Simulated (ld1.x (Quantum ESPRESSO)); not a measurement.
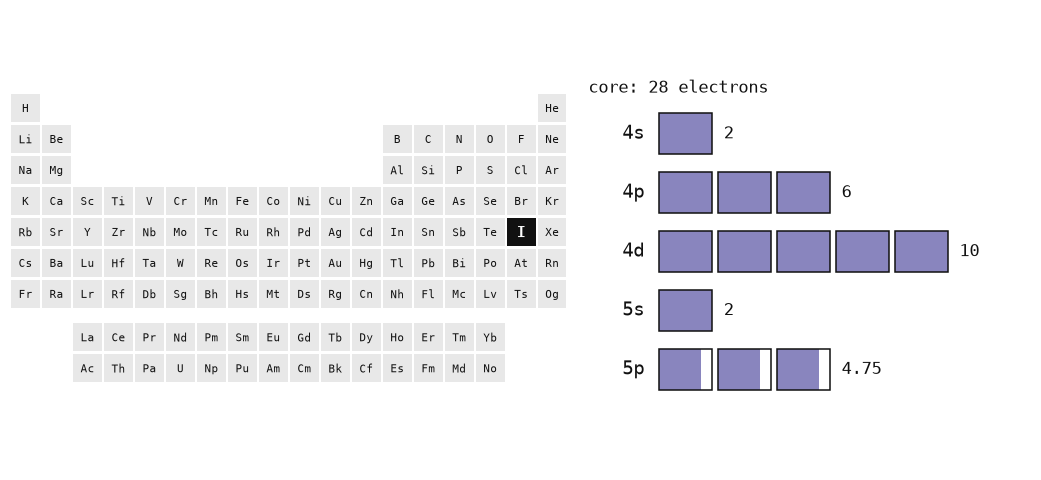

Left, the place of iodine in the periodic table; right, the valence shells of the reference configuration: a box for each of the 2l + 1 orbitals, shaded by the share of the shell that is filled, with the electron count at the right.

## Pseudopotential generation for I (part 1 of 2)

- system: iodine (I, Z = 53), core [Ar] 3d10, reference valence 4s2 4p6 4d10 5s2 5p4.75 (an ion of charge +0.25), valence charge 25.
- method: TM potential, PW91, fully relativistic, made with ld1.x (Quantum ESPRESSO) 7.5

### Input file
```
 &input
   title='I', zed=53., rel=2, dft='PW91', iswitch=3,
   config='[Kr] 4d10 5s2 5p4.75', rel_dist='average',
   nld=5, rlderiv=1.50, eminld=-15.0, emaxld=5.0, deld=0.04
 /
 &inputp
   pseudotype=2, tm=.true., lloc=-2, rcloc=0.95,
   nlcc=.true.,
   file_pseudopw='I.UPF', file_wfcaegen='ae.wfc', file_wfcncgen='nc.wfc', file_beta='beta', file_chi='chi'
 /
3
4S  1  0   2.00   0.00  1.10  1.10  0.0
4P  2  1   6.00   0.00  1.35  1.35  0.0
4D  3  2  10.00   0.00  0.90  0.90  0.0
 &test
   configts(1)='4s2 4p6 4d10 5s2 5p4.75'
 /
```

### Input of the test run
```
 &input
   title='I', zed=53., rel=2, dft='PW91', iswitch=2,
   config='[Kr] 4d10 5s2 5p4.75', rel_dist='average'
 /
 &test
   file_pseudo='I.UPF', nconf=8,
   configts(1)='4s2 4p6 4d10 5s2 5p4.75',
   configts(2)='4s2 4p6 4d10 5s2 5p5',
   configts(3)='4s2 4p6 4d10 5s2 5p4',
   configts(4)='4s2 4p6 4d10 5s2 5p3',
   configts(5)='4s2 4p6 4d10 5s2 5p4.5',
   configts(6)='4s2 4p6 4d9 5s2 5p5',
   configts(7)='4s2 4p6 4d10 5s2 5p5.3',
   configts(8)='4s1 4p6 4d10 5s2 5p5'
 /
```

Hardware: 1 CPU thread, shared host.

Command:
```bash
ld1.x < I.in > I.out
```

### Log
```
     Program LD1 v.7.5
     --------------------------- All-electron run ----------------------------

     I
     dirac relativistic calculation

     atomic number is 53.00
     dft =PW91   lsd =0 sic =0 latt =0  beta=0.20 tr2=1.0E-14
     Exchange-correlation= PW91
                           (   1   4   2   2   0   0   0)
     mesh =1247 r(mesh) =  99.95380 a.u. xmin = -7.00 dx = 0.01250
     1 Ry =  13.60569312 eV, c = 137.03599908

     n l j   nl                  e(Ry)          e(Ha)          e(eV)
     Spin orbit split results
     1 0 0.5 1S 1( 2.00)     -2423.0218     -1211.5109    -32966.8906
     2 0 0.5 2S 1( 2.00)      -374.3825      -187.1912     -5093.7331
     2 1 0.5 2P 1( 2.00)      -351.2908      -175.6454     -4779.5554
     2 1 1.5 2P 1( 4.00)      -329.3254      -164.6627     -4480.7005
     3 0 0.5 3S 1( 2.00)       -75.6944       -37.8472     -1029.8745
     3 1 0.5 3P 1( 2.00)       -66.1463       -33.0731      -899.9658
     3 1 1.5 3P 1( 4.00)       -62.0131       -31.0066      -843.7318
     4 0 0.5 4S 1( 2.00)       -13.4274        -6.7137      -182.6889
     4 1 0.5 4P 1( 2.00)       -10.0955        -5.0477      -137.3562
     4 1 1.5 4P 1( 4.00)        -9.2896        -4.6448      -126.3913
     3 2 1.5 3D 1( 4.00)       -45.1848       -22.5924      -614.7708
     3 2 2.5 3D 1( 6.00)       -44.3157       -22.1579      -602.9461
     4 2 1.5 4D 1( 4.00)        -3.9355        -1.9677       -53.5447
     4 2 2.5 4D 1( 6.00)        -3.8093        -1.9047       -51.8284
     5 0 0.5 5S 1( 2.00)        -1.4383        -0.7192       -19.5693
     5 1 0.5 5P 1( 1.58)        -0.7221        -0.3610        -9.8243
     5 1 1.5 5P 1( 3.17)        -0.6455        -0.3228        -8.7829
     Averaged results
     1 0     1S 1( 2.00)     -2423.0218     -1211.5109    -32966.8906
     2 0     2S 1( 2.00)      -374.3825      -187.1912     -5093.7331
     2 1     2P 1( 6.00)      -336.6472      -168.3236     -4580.3188
     3 0     3S 1( 2.00)       -75.6944       -37.8472     -1029.8745
     3 1     3P 1( 6.00)       -63.3909       -31.6954      -862.4765
     4 0     4S 1( 2.00)       -13.4274        -6.7137      -182.6889
     4 1     4P 1( 6.00)        -9.5582        -4.7791      -130.0463
     3 2     3D 1(10.00)       -44.6634       -22.3317      -607.6760
     4 2     4D 1(10.00)        -3.8598        -1.9299       -52.5149
     5 0     5S 1( 2.00)        -1.4383        -0.7192       -19.5693
     5 1     5P 1( 4.75)        -0.6710        -0.3355        -9.1300

     final scf error:  4.2E-15 reached in  33 iterations

     Etot =  -14239.889587 Ry,   -7119.944794 Ha, -193743.567831 eV

     Ekin =   15094.113693 Ry,    7547.056846 Ha,  205365.878867 eV
     Encl =  -34597.980355 Ry,  -17298.990178 Ha, -470729.503386 eV
     Eh   =    5629.047548 Ry,    2814.523774 Ha,   76587.093508 eV
     Exc  =    -365.070473 Ry,    -182.535236 Ha,   -4967.036820 eV

     normalization and overlap integrals

     s(1S/1S) =  1.000000  <r> =   0.0272  <r2> =    0.0010  r(max) =   0.0175
     s(2S/2S) =  1.000000  <r> =   0.1167  <r2> =    0.0161  r(max) =   0.0995
     s(2P/2P) =  1.000000  <r> =   0.0985  <r2> =    0.0119  r(max) =   0.0765
     s(2P/2P) =  1.000000  <r> =   0.1041  <r2> =    0.0132  r(max) =   0.0804
     s(3S/3S) =  1.000000  <r> =   0.3138  <r2> =    0.1127  r(max) =   0.2843
     s(3P/3P) =  1.000000  <r> =   0.3040  <r2> =    0.1074  r(max) =   0.2738
     s(3P/3P) =  1.000000  <r> =   0.3156  <r2> =    0.1155  r(max) =   0.2843
     s(4S/4S) =  1.000000  <r> =   0.7399  <r2> =    0.6187  r(max) =   0.6820
     s(4P/4P) =  1.000000  <r> =   0.7727  <r2> =    0.6806  r(max) =   0.6992
     s(4P/4P) =  1.000000  <r> =   0.8009  <r2> =    0.7312  r(max) =   0.7259
     s(3D/3D) =  1.000000  <r> =   0.2865  <r2> =    0.0972  r(max) =   0.2299
     s(3D/3D) =  1.000000  <r> =   0.2901  <r2> =    0.0996  r(max) =   0.2327
     s(4D/4D) =  1.000000  <r> =   0.9146  <r2> =    0.9801  r(max) =   0.7728
     s(4D/4D) =  1.000000  <r> =   0.9261  <r2> =    1.0051  r(max) =   0.7825
     s(5S/5S) =  1.000000  <r> =   1.9539  <r2> =    4.3247  r(max) =   1.6984
     s(5P/5P) =  1.000000  <r> =   2.3531  <r2> =    6.3766  r(max) =   1.9488
     s(5P/5P) =  1.000000  <r> =   2.4696  <r2> =    7.0334  r(max) =   2.0487

     ------------------------ End of All-electron run ------------------------

     --------------------- Generating NC pseudopotential ---------------------

      Generating local potential from pseudized AE potential:
      Matching radius rcloc =   0.9500
      Enforcing V''(0)=0 (lloc=-2)

      Local pseudo, rcloc= 0.956 Estimated cut-off energy=    34.32 Ry

      Computing core charge for nlcc:

       r > 0.49 : true rho core
       r < 0.49 : rho core = a sin(br)/r    a=  72.12  b=   5.51

      Integrated core pseudo-charge :  14.77

     Fully relativistic calculation: |psi|^2

     Wfc 4S LC norm =  0.99930986 SC norm =  0.00068975 missing  0.00000039

     Wfc 4P LC norm =  0.99937239 SC norm =  0.00062728 missing  0.00000033

     Wfc 4P LC norm =  0.99940796 SC norm =  0.00059079 missing  0.00000125

     Wfc 4D LC norm =  0.99955071 SC norm =  0.00044899 missing  0.00000029

     Wfc 4D LC norm =  0.99956014 SC norm =  0.00043439 missing  0.00000547

      Wfc   4S  rcut= 1.110  Using Troullier-Martins method

      Wfc   4P  rcut= 1.356  Using Troullier-Martins method

      Wfc   4P  rcut= 1.356  Using Troullier-Martins method

      Wfc   4D  rcut= 0.909  Using Troullier-Martins method

      Wfc   4D  rcut= 0.909  Using Troullier-Martins method

     ------------------- End of pseudopotential generation -------------------

     --------------------------- All-electron run ----------------------------

     I
     dirac relativistic calculation

     atomic number is 53.00
     dft =PW91   lsd =0 sic =0 latt =0  beta=0.20 tr2=1.0E-14
     Exchange-correlation= PW91
                           (   1   4   2   2   0   0   0)
     mesh =1247 r(mesh) =  99.95380 a.u. xmin = -7.00 dx = 0.01250
     1 Ry =  13.60569312 eV, c = 137.03599908

     n l j   nl                  e(Ry)          e(Ha)          e(eV)
     Spin orbit split results
     1 0 0.5 1S 1( 2.00)     -2423.0218     -1211.5109    -32966.8906
     2 0 0.5 2S 1( 2.00)      -374.3825      -187.1912     -5093.7331
     2 1 0.5 2P 1( 2.00)      -351.2908      -175.6454     -4779.5554
     2 1 1.5 2P 1( 4.00)      -329.3254      -164.6627     -4480.7005
     3 0 0.5 3S 1( 2.00)       -75.6944       -37.8472     -1029.8745
     3 1 0.5 3P 1( 2.00)       -66.1463       -33.0731      -899.9658
     3 1 1.5 3P 1( 4.00)       -62.0131       -31.0066      -843.7318
     4 0 0.5 4S 1( 2.00)       -13.4274        -6.7137      -182.6889
     4 1 0.5 4P 1( 2.00)       -10.0955        -5.0477      -137.3562
     4 1 1.5 4P 1( 4.00)        -9.2896        -4.6448      -126.3913
     3 2 1.5 3D 1( 4.00)       -45.1848       -22.5924      -614.7708
     3 2 2.5 3D 1( 6.00)       -44.3157       -22.1579      -602.9461
     4 2 1.5 4D 1( 4.00)        -3.9355        -1.9677       -53.5447
     4 2 2.5 4D 1( 6.00)        -3.8093        -1.9047       -51.8284
     5 0 0.5 5S 1( 2.00)        -1.4383        -0.7192       -19.5693
     5 1 0.5 5P 1( 1.58)        -0.7221        -0.3610        -9.8243
     5 1 1.5 5P 1( 3.17)        -0.6455        -0.3228        -8.7829
     Averaged results
     1 0     1S 1( 2.00)     -2423.0218     -1211.5109    -32966.8906
     2 0     2S 1( 2.00)      -374.3825      -187.1912     -5093.7331
     2 1     2P 1( 6.00)      -336.6472      -168.3236     -4580.3188
     3 0     3S 1( 2.00)       -75.6944       -37.8472     -1029.8745
     3 1     3P 1( 6.00)       -63.3909       -31.6954      -862.4765
     4 0     4S 1( 2.00)       -13.4274        -6.7137      -182.6889
     4 1     4P 1( 6.00)        -9.5582        -4.7791      -130.0463
     3 2     3D 1(10.00)       -44.6634       -22.3317      -607.6760
     4 2     4D 1(10.00)        -3.8598        -1.9299       -52.5149
     5 0     5S 1( 2.00)        -1.4383        -0.7192       -19.5693
     5 1     5P 1( 4.75)        -0.6710        -0.3355        -9.1300

     final scf error:  4.2E-15 reached in  33 iterations

     Etot =  -14239.889587 Ry,   -7119.944794 Ha, -193743.567831 eV

     Ekin =   15094.113693 Ry,    7547.056846 Ha,  205365.878867 eV
     Encl =  -34597.980355 Ry,  -17298.990178 Ha, -470729.503386 eV
     Eh   =    5629.047548 Ry,    2814.523774 Ha,   76587.093508 eV
     Exc  =    -365.070473 Ry,    -182.535236 Ha,   -4967.036820 eV

     normalization and overlap integrals

     s(1S/1S) =  1.000000  <r> =   0.0272  <r2> =    0.0010  r(max) =   0.0175
     s(2S/2S) =  1.000000  <r> =   0.1167  <r2> =    0.0161  r(max) =   0.0995
     s(2P/2P) =  1.000000  <r> =   0.0985  <r2> =    0.0119  r(max) =   0.0765
     s(2P/2P) =  1.000000  <r> =   0.1041  <r2> =    0.0132  r(max) =   0.0804
     s(3S/3S) =  1.000000  <r> =   0.3138  <r2> =    0.1127  r(max) =   0.2843
     s(3P/3P) =  1.000000  <r> =   0.3040  <r2> =    0.1074  r(max) =   0.2738
     s(3P/3P) =  1.000000  <r> =   0.3156  <r2> =    0.1155  r(max) =   0.2843
     s(4S/4S) =  1.000000  <r> =   0.7399  <r2> =    0.6187  r(max) =   0.6820
     s(4P/4P) =  1.000000  <r> =   0.7727  <r2> =    0.6806  r(max) =   0.6992
     s(4P/4P) =  1.000000  <r> =   0.8009  <r2> =    0.7312  r(max) =   0.7259
     s(3D/3D) =  1.000000  <r> =   0.2865  <r2> =    0.0972  r(max) =   0.2299
     s(3D/3D) =  1.000000  <r> =   0.2901  <r2> =    0.0996  r(max) =   0.2327
     s(4D/4D) =  1.000000  <r> =   0.9146  <r2> =    0.9801  r(max) =   0.7728
     s(4D/4D) =  1.000000  <r> =   0.9261  <r2> =    1.0051  r(max) =   0.7825
     s(5S/5S) =  1.000000  <r> =   1.9539  <r2> =    4.3247  r(max) =   1.6984
     s(5P/5P) =  1.000000  <r> =   2.3531  <r2> =    6.3766  r(max) =   1.9488
     s(5P/5P) =  1.000000  <r> =   2.4696  <r2> =    7.0334  r(max) =   2.0487

     ------------------------ End of All-electron run ------------------------

     Computing logarithmic derivative in   1.50829

       Warning: n=2, l=1 expected 0 nodes, found 1
       Setting wfc to zero for this iteration
       (This warning will only be printed once per wavefunction)

     Computing logarithmic derivative in   1.50829
     Computing the partial wave expansion
     R is outside the sphere for l=    0 j= 0.50
     R is outside the sphere for l=    1 j= 0.50
     R is outside the sphere for l=    1 j= 1.50
     R is outside the sphere for l=    2 j= 1.50
     R is outside the sphere for l=    2 j= 2.50

     ---------------------- Testing the pseudopotential ----------------------

     I
     dirac relativistic calculation

     atomic number is 53.00   valence charge is 25.00
     dft =PW91   lsd =0 sic =0 latt =0  beta=0.20 tr2=1.0E-14
     mesh =1247 r(mesh) =  99.95380 xmin = -7.00 dx = 0.01250

     n l  j  nl             e AE (Ry)       e PS (Ry)    De AE-PS (Ry)
     1 0 0.5 4S   1( 2.00)      -13.42739      -13.42739        0.00000
     2 1 0.5 4P   1( 2.00)      -10.09550      -10.09549       -0.00001
     2 1 1.5 4P   1( 4.00)       -9.28959       -9.28959        0.00000
     3 2 1.5 4D   1( 4.00)       -3.93546       -3.93519       -0.00027
     3 2 2.5 4D   1( 6.00)       -3.80931       -3.80955        0.00024
     2 0 0.5 5S   1( 2.00)       -1.43831       -1.50689        0.06858  !
     3 1 0.5 5P   1( 1.58)       -0.72207       -0.73317        0.01110  !
     3 1 1.5 5P   1( 3.17)       -0.64553       -0.66733        0.02180  !

     eps = 9.0E-15  iter = 15

     Etot =  -14239.889587 Ry,   -7119.944794 Ha, -193743.567831 eV
     Etotps =  -636.502756 Ry,    -318.251378 Ha,   -8660.061167 eV

     Ekin =     215.966892 Ry,     107.983446 Ha,    2938.379251 eV
     Encl =   -1252.035848 Ry,    -626.017924 Ha,  -17034.815526 eV
     Ehrt =     483.320911 Ry,     241.660455 Ha,    6575.915994 eV
     Ecxc =     -87.339735 Ry,     -43.669868 Ha,   -1188.317633 eV
     (Ecc =     -34.878158 Ry,     -17.439079 Ha,    -474.541516 eV)
     Epseu=       3.585025 Ry,       1.792512 Ha,      48.776748 eV

     ---------------------- End of pseudopotential test ----------------------
```

### Output of the test run (extracts)
```
     ---------------------- Testing the pseudopotential ----------------------

     I
     dirac relativistic calculation

     atomic number is 53.00   valence charge is 25.00
     dft =PW91   lsd =0 sic =0 latt =0  beta=0.20 tr2=1.0E-14
     mesh =1247 r(mesh) =  99.95380 xmin = -7.00 dx = 0.01250

     n l  j  nl             e AE (Ry)       e PS (Ry)    De AE-PS (Ry)
     1 0 0.5 4S   1( 2.00)      -13.42739      -13.42739        0.00000
     2 1 0.5 4P   1( 2.00)      -10.09550      -10.09549       -0.00001
     2 1 1.5 4P   1( 4.00)       -9.28959       -9.28959        0.00000
     3 2 1.5 4D   1( 4.00)       -3.93546       -3.93519       -0.00027
     3 2 2.5 4D   1( 6.00)       -3.80931       -3.80955        0.00024
     2 0 0.5 5S   1( 2.00)       -1.43831       -1.50689        0.06858  !
     3 1 0.5 5P   1( 1.58)       -0.72207       -0.73317        0.01110  !
     3 1 1.5 5P   1( 3.17)       -0.64553       -0.66733        0.02180  !

     eps = 2.9E-15  iter = 16

     Etot =  -14239.889587 Ry,   -7119.944794 Ha, -193743.567831 eV
     Etotps =  -636.502753 Ry,    -318.251377 Ha,   -8660.061130 eV

     Ekin =     215.966895 Ry,     107.983447 Ha,    2938.379296 eV
     Encl =   -1252.035848 Ry,    -626.017924 Ha,  -17034.815521 eV
     Ehrt =     483.320910 Ry,     241.660455 Ha,    6575.915982 eV
     Ecxc =     -87.339735 Ry,     -43.669868 Ha,   -1188.317633 eV
     (Ecc =     -34.878158 Ry,     -17.439079 Ha,    -474.541516 eV)
     Epseu=       3.585025 Ry,       1.792512 Ha,      48.776747 eV

     ---------------------- End of pseudopotential test ----------------------

     ---------------------- Testing the pseudopotential ----------------------

     I
     dirac relativistic calculation

     atomic number is 53.00   valence charge is 25.00
     dft =PW91   lsd =0 sic =0 latt =0  beta=0.20 tr2=1.0E-14
     mesh =1247 r(mesh) =  99.95380 xmin = -7.00 dx = 0.01250

     n l  j  nl             e AE (Ry)       e PS (Ry)    De AE-PS (Ry)
     1 0 0.5 4S   1( 2.00)      -13.26140      -13.25654       -0.00486
     2 1 0.5 4P   1( 2.00)       -9.92955       -9.92470       -0.00485
     2 1 1.5 4P   1( 4.00)       -9.12368       -9.11886       -0.00482
     3 2 1.5 4D   1( 4.00)       -3.76987       -3.76488       -0.00499
     3 2 2.5 4D   1( 6.00)       -3.64376       -3.63929       -0.00447
     2 0 0.5 5S   1( 2.00)       -1.28318       -1.34623        0.06304  !
     3 1 0.5 5P   1( 1.67)       -0.57544       -0.58132        0.00589  !
     3 1 1.5 5P   1( 3.33)       -0.50146       -0.51754        0.01607  !

     eps = 6.6E-15  iter = 17

     Etot =  -14240.039122 Ry,   -7120.019561 Ha, -193745.602350 eV
     Etotps =  -636.656148 Ry,    -318.328074 Ha,   -8662.148174 eV
     dEtot_ae =      -0.149534 Ry
     dEtot_ps =      -0.153395 Ry,   Delta E=       0.003860 Ry

     Ekin =     216.090459 Ry,     108.045229 Ha,    2940.060466 eV
     Encl =   -1256.286795 Ry,    -628.143398 Ha,  -17092.652609 eV
     Ehrt =     487.472383 Ry,     243.736191 Ha,    6632.399646 eV
     Ecxc =     -87.513586 Ry,     -43.756793 Ha,   -1190.682993 eV
     (Ecc =     -34.878158 Ry,     -17.439079 Ha,    -474.541516 eV)
     Epseu=       3.581392 Ry,       1.790696 Ha,      48.727316 eV

     ---------------------- End of pseudopotential test ----------------------

     ---------------------- Testing the pseudopotential ----------------------

     I
     dirac relativistic calculation

     atomic number is 53.00   valence charge is 25.00
     dft =PW91   lsd =0 sic =0 latt =0  beta=0.20 tr2=1.0E-14
     mesh =1247 r(mesh) =  99.95380 xmin = -7.00 dx = 0.01250

     n l  j  nl             e AE (Ry)       e PS (Ry)    De AE-PS (Ry)
     1 0 0.5 4S   1( 2.00)      -13.96545      -13.98042        0.01496  !
     2 1 0.5 4P   1( 2.00)      -10.63333      -10.64816        0.01483  !
     2 1 1.5 4P   1( 4.00)       -9.82721       -9.84197        0.01476  !
     3 2 1.5 4D   1( 4.00)       -4.47157       -4.48565        0.01409  !
     3 2 2.5 4D   1( 6.00)       -4.34526       -4.35983        0.01457  !
     2 0 0.5 5S   1( 2.00)       -1.93382       -2.02055        0.08673  !
     3 1 0.5 5P   1( 1.33)       -1.19061       -1.21878        0.02817  !
     3 1 1.5 5P   1( 2.67)       -1.10615       -1.14672        0.04057  !

     eps = 1.7E-15  iter = 17

     Etot =  -14239.215074 Ry,   -7119.607537 Ha, -193734.390611 eV
     Etotps =  -635.807878 Ry,    -317.903939 Ha,   -8650.606871 eV
     dEtot_ae =       0.674513 Ry
     dEtot_ps =       0.694875 Ry,   Delta E=      -0.020362 Ry

     Ekin =     215.463489 Ry,     107.731744 Ha,    2931.530105 eV
     Encl =   -1238.269581 Ry,    -619.134790 Ha,  -16847.515921 eV
     Ehrt =     470.176901 Ry,     235.088450 Ha,    6397.082622 eV
     Ecxc =     -86.763995 Ry,     -43.381998 Ha,   -1180.484294 eV
     (Ecc =     -34.878158 Ry,     -17.439079 Ha,    -474.541516 eV)
     Epseu=       3.585309 Ry,       1.792655 Ha,      48.780617 eV

     ---------------------- End of pseudopotential test ----------------------

     ---------------------- Testing the pseudopotential ----------------------

     I
     dirac relativistic calculation

     atomic number is 53.00   valence charge is 25.00
     dft =PW91   lsd =0 sic =0 latt =0  beta=0.20 tr2=1.0E-14
     mesh =1247 r(mesh) =  99.95380 xmin = -7.00 dx = 0.01250

     n l  j  nl             e AE (Ry)       e PS (Ry)    De AE-PS (Ry)
     1 0 0.5 4S   1( 2.00)      -14.76281      -14.79818        0.03537  !
     2 1 0.5 4P   1( 2.00)      -11.43010      -11.46506        0.03496  !
     2 1 1.5 4P   1( 4.00)      -10.62348      -10.65818        0.03470  !
     3 2 1.5 4D   1( 4.00)       -5.26434       -5.29766        0.03332  !
     3 2 2.5 4D   1( 6.00)       -5.13766       -5.17143        0.03377  !
     2 0 0.5 5S   1( 2.00)       -2.65183       -2.76630        0.11447  !
     3 1 0.5 5P   1( 1.00)       -1.87052       -1.92480        0.05428  !
     3 1 1.5 5P   1( 2.00)       -1.77501       -1.84435        0.06934  !

     eps = 2.3E-15  iter = 19

     Etot =  -14237.749184 Ry,   -7118.874592 Ha, -193714.446154 eV
     Etotps =  -634.291961 Ry,    -317.145980 Ha,   -8629.981766 eV
     dEtot_ae =       2.140404 Ry
     dEtot_ps =       2.210792 Ry,   Delta E=      -0.070389 Ry

     Ekin =     214.480361 Ry,     107.240180 Ha,    2918.153968 eV
     Encl =   -1217.892498 Ry,    -608.946249 Ha,  -16570.271590 eV
     Ehrt =     451.460068 Ry,     225.730034 Ha,    6142.427148 eV
     Ecxc =     -85.894018 Ry,     -42.947009 Ha,   -1168.647655 eV
     (Ecc =     -34.878158 Ry,     -17.439079 Ha,    -474.541516 eV)
     Epseu=       3.554127 Ry,       1.777064 Ha,      48.356362 eV

     ---------------------- End of pseudopotential test ----------------------
```

(Continued in part 2.) Outcome of the run: generated; the Bessel test doesn't meet the 5s level; the pseudo-atom misses its reference levels by up to 0.93 eV (5s, which has no pseudo-wave of its own); ld1.x warns of wrong node counts.

Run time: the calculation behind this took 1.9 s (wall time) on one thread (processor not recorded).
